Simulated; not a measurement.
BClFH$_{2}$N

Input

```
crystal:
  periodic: [false, false, false]
  atoms:
    - { symbol: B, position_ang: [0.0, 0.0, 0.0] }
    - { symbol: F, position_ang: [0.0, 0.0, 1.32] }
    - { symbol: "N", position_ang: [1.3423, 0.0, -0.775] }
    - { symbol: H, position_ang: [1.8089, -0.9179, -1.0268] }
    - { symbol: H, position_ang: [1.7937, 0.9179, -1.0532] }
    - { symbol: Cl, position_ang: [-1.6108, 0.0, -0.93] }
basis:
  gaussian: { orbitals: def2-SVP }
hamiltonian:
  xc: pbe0
  dispersion: d4
relax:
  f_tol: 0.02
  max_steps: 40
output:
  orbitals: {}
```

Run with:

```sh
dft run input.yaml --threads 2 --pin off --max-ram 3072MiB --backend cpu --events-out ev --progress --plain --runs-dir out
```

The fields are those of the run's last geometry, not of the input's.

The calculation used an electronic-structure code, RKS PBE0-D4/def2-SVP.

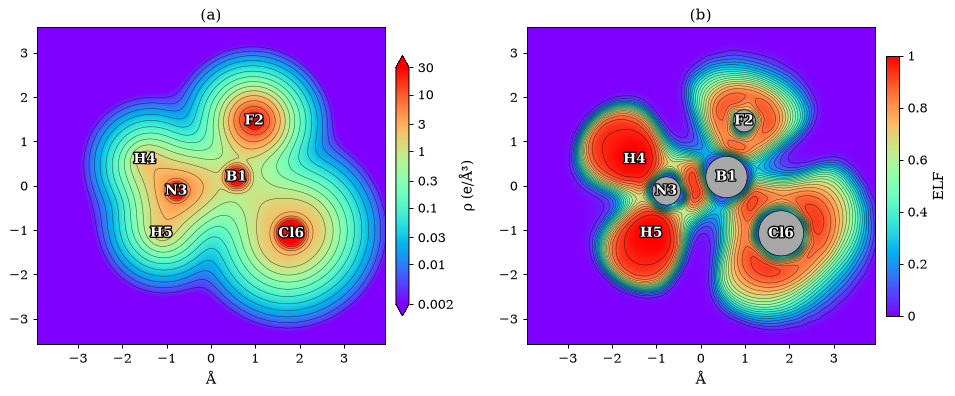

Figure 1. (a) total electron density; (b) ELF on the molecular plane. Grey discs cover the atomic cores in the ELF map.

What does the map show?

- The plane passes through B, F, N, H and Cl nuclei.
- B–F (1.33 Å): the density is about 2.2 e/Å³ at the midpoint; the ELF peaks at about 0.85 between the atoms, as expected for a shared but strongly polarised pair.
- B–N (1.39 Å): ρ at the midpoint is about 2 e/Å³; the ELF peaks at about 0.90 between the atoms (a polar covalent bond).
- B–Cl (1.77 Å): ρ is about 1.3 e/Å³ halfway; the ELF peaks at about 0.90 between the atoms (a polar covalent bond).
- N–H (1.01 Å): ρ at the midpoint is about 2.8 e/Å³; the ELF climbs to about 1 towards the hydrogen, as it does in any bond to H: a covalent bond by its length.
- The ELF also peaks beside Cl6 and F2, away from the bonds: lone-pair regions.

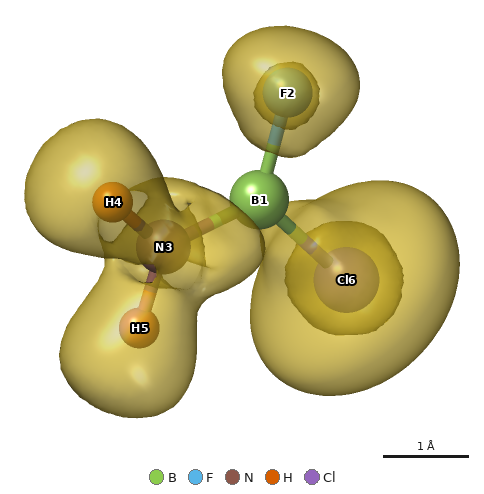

Figure 2. Isosurface of the ELF at 0.75 (yellow), seen at a tilt. Core shells and regions of very low density are left out.

Identify the bonds, lone pairs and shells in this picture.

The surface consists of one region on Cl in which the atom's valence shell and bonds are merged, one region on F in which the atom's valence shell and bonds are merged and one joined region spread over several atoms (H, N), in which their bonds and any lone pairs are merged.

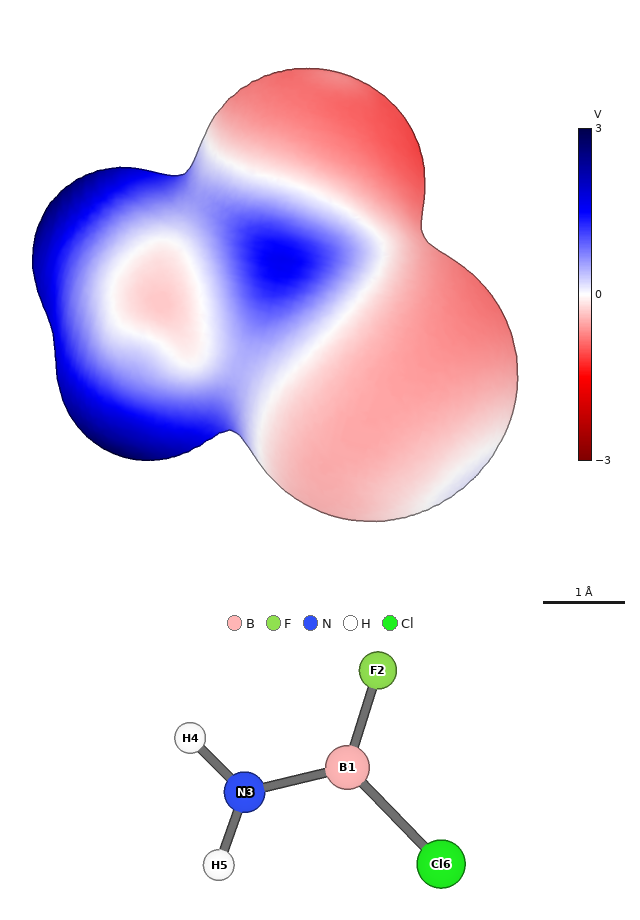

Figure 3. The molecular electrostatic potential painted on the density surface at 0.004 e/bohr³, seen at a tilt; the colour scale runs from red (negative) to blue (positive). The bare structure is drawn below in the same view.

Which sites attract a positive test charge, and which a negative one?

A positive charge is drawn to the negative regions and a negative charge to the positive ones. The most negative region (about −1.0 V) lies over F2, the most positive (about +2.8 V) over H4 and H5. Cl6 shows a σ-hole: about +0.1 V at the tip opposite its bond, against about −0.5 V on its flanks.

Time and hardware: the PBE0-D4/def2-SVP relaxation behind this (6 atoms in its input) took 11 s (wall time) on 2 threads of Arm Neoverse V2, with a peak memory of 0.16 GiB. The host was shared, and the program was a development build.
